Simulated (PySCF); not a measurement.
Run report: AsN (charge −1), single-point calculation

AsN, charge −1, multiplicity 3, set up with UHF/lanl2dz, mp2 (PySCF 2.14.0).

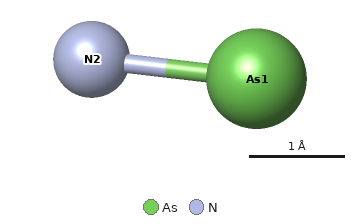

**Figure 1.** The structure (ball-and-stick view, seen at a tilt; atoms are numbered from 1 in the order of the input). Bond lengths as drawn: As–N 1.83 Å.

The input
```python
from pyscf import gto, scf, mp

mol = gto.M(
    atom='As 0 0 0; N 0 0 1.833',
    basis='lanl2dz',
    ecp={'As': 'lanl2dz'},
    charge=-1,
    spin=2,
    verbose=4,
)
mf = scf.UHF(mol)
mf = mf.density_fit(auxbasis='def2-universal-jkfit')
mf = mf.newton()
mf.kernel()
mp.MP2(mf, frozen=1).kernel()
mf.dip_moment()
print('orbital energies (hartree):', [e[max(0, n-3):n+3].round(4) for e, n in zip(mf.mo_energy, mol.nelec)])
```

Hardware: 1 CPU thread, shared host.

Launch command:
```bash
OMP_NUM_THREADS=1 python input.py
```

Log
```
RuntimeError: Electron number 13 and spin 2 are not consistent
Note mol.spin = 2S = Nalpha - Nbeta, not 2S+1
```

What the run reported

- outcome: refused by the program

Diagnosis

Some settings of this run were drawn to be unusual or wrong. The program refused the input: “Electron number 13 and spin 2 are not consistent”

Time and hardware: the PySCF run behind this (2 atoms in its input) lasted 0.51 s of wall time on one thread of Intel Xeon Platinum 8488C. The machine was shared with other jobs, which can slow a run.
